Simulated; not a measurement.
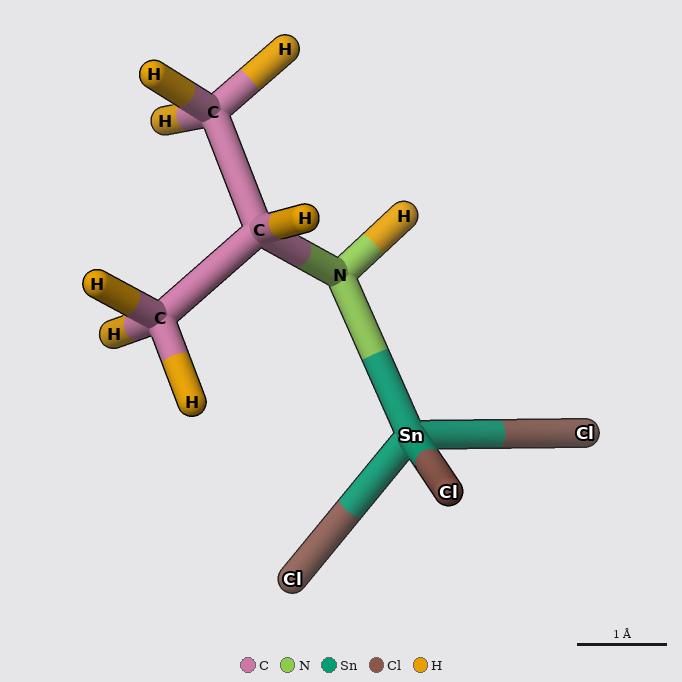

Starting geometry of the run.

Input:

```yaml
crystal:
  periodic: [false, false, false]
  atoms:
    - {symbol: C, position_ang: [1.263042, 0.142206, -0.766964]}
    - {symbol: C, position_ang: [0.517643, -0.189710, 0.510645]}
    - {symbol: C, position_ang: [0.977101, -1.515282, 1.093060]}
    - {symbol: N, position_ang: [-0.918775, -0.287023, 0.233419]}
    - {symbol: Sn, position_ang: [-1.878095, 1.214662, -0.662859]}
    - {symbol: Cl, position_ang: [-1.063961, 3.312192, -0.120504]}
    - {symbol: Cl, position_ang: [-1.784826, 1.066167, -2.954461]}
    - {symbol: Cl, position_ang: [-4.088718, 1.080173, -0.028770]}
    - {symbol: H, position_ang: [2.338401, 0.173257, -0.583415]}
    - {symbol: H, position_ang: [1.058916, -0.606899, -1.535582]}
    - {symbol: H, position_ang: [0.982441, 1.124869, -1.161821]}
    - {symbol: H, position_ang: [0.729318, 0.600543, 1.246007]}
    - {symbol: H, position_ang: [0.805828, -2.323228, 0.377941]}
    - {symbol: H, position_ang: [2.042028, -1.478030, 1.333179]}
    - {symbol: H, position_ang: [0.435860, -1.751421, 2.013109]}
    - {symbol: H, position_ang: [-1.439003, -0.584977, 1.051318]}
basis:
  gaussian: {orbitals: def2-SVP}
hamiltonian: {xc: {name: revPBE}, dispersion: d4}
md: {timestep: 1 fs, n_steps: 50, ensemble: nve, temperature: 500, initial_velocities: maxwell_boltzmann, seed: 609}
```

Command:

```sh
dft run in.yaml --threads 4 --pin off --events-out ev --progress --plain --max-ram 41984MiB --backend cuda --devices 0, --max-vram 37GiB
```

What the program printed (its end):

```
mean field -48111.73394976 eV, -1768.0736113492 hartree, gradient 2.1e-5 eV, S^2 0.000000; 1 other end points of the search recorded, 0 dependent functions left out
the calculation of the forces begins
reference -48111.73400653 eV, -1768.0736134353 hartree; 53, 53 occupied and 123, 123 virtual orbitals, 1986 factors
md step    50: t =    50.00 fs  T =   270.1 K  F+E_penalty+E_count = -48113.08946224 eV  E_kin = 0.488770 eV  conserved = -48112.60069272 eV  (33 SCF iters, 5 dispersion substeps)
Total energy: -48113.08951901 eV, -1768.1234276001 hartree
Atom 0 at     1.392865     0.199715    -0.711249 Å, force     0.340109     0.486440    -2.761651 eV/Å
Atom 1 at     0.679980    -0.147277     0.513466 Å, force    -1.802191     0.926421     2.170390 eV/Å
Atom 2 at     1.181379    -1.409371     1.169626 Å, force     0.068899    -1.418255     1.386391 eV/Å
Atom 3 at    -0.807799    -0.365466     0.214451 Å, force     1.988644     0.641652    -2.174374 eV/Å
Atom 4 at    -1.901668     1.151151    -0.676640 Å, force    -0.684782     0.955246     0.063656 eV/Å
Atom 5 at    -0.931264     3.296776     0.021971 Å, force    -0.290377    -0.647271    -0.283063 eV/Å
Atom 6 at    -1.849194     1.058019    -3.073713 Å, force     0.028411    -0.023007     0.563905 eV/Å
Atom 7 at    -4.327953     1.259320    -0.061195 Å, force     1.370105    -0.203700    -0.283476 eV/Å
Atom 8 at     2.493424     0.162210    -0.586303 Å, force    -0.050231    -0.072586    -0.019698 eV/Å
Atom 9 at     1.064099    -0.545858    -1.507494 Å, force     0.546628     0.581872     0.375051 eV/Å
Atom 10 at     1.153661     1.240877    -1.105428 Å, force     0.069988    -0.734511     0.368366 eV/Å
Atom 11 at     0.838974     0.682201     1.295578 Å, force    -0.344172    -0.508372    -0.689668 eV/Å
Atom 12 at     1.121273    -2.320418     0.470375 Å, force     0.020021     0.876344     0.903539 eV/Å
Atom 13 at     2.229754    -1.257387     1.538633 Å, force    -0.114356    -0.083958    -0.580796 eV/Å
Atom 14 at     0.661359    -1.593792     2.193491 Å, force     0.168754    -0.069941    -1.491014 eV/Å
Atom 15 at    -1.279582    -0.568728     1.042197 Å, force    -1.315450    -0.706374     2.452443 eV/Å
Dipole moment:     0.571502    -0.506667     0.408211 e Å
```

The calculation finished and met its thresholds.

Timing: the run behind this (16 atoms in its input) took 64 s on one NVIDIA H100 GPU, with 4 threads of AMD EPYC 7R13. The host and GPU were shared with other jobs. The program was a development build.
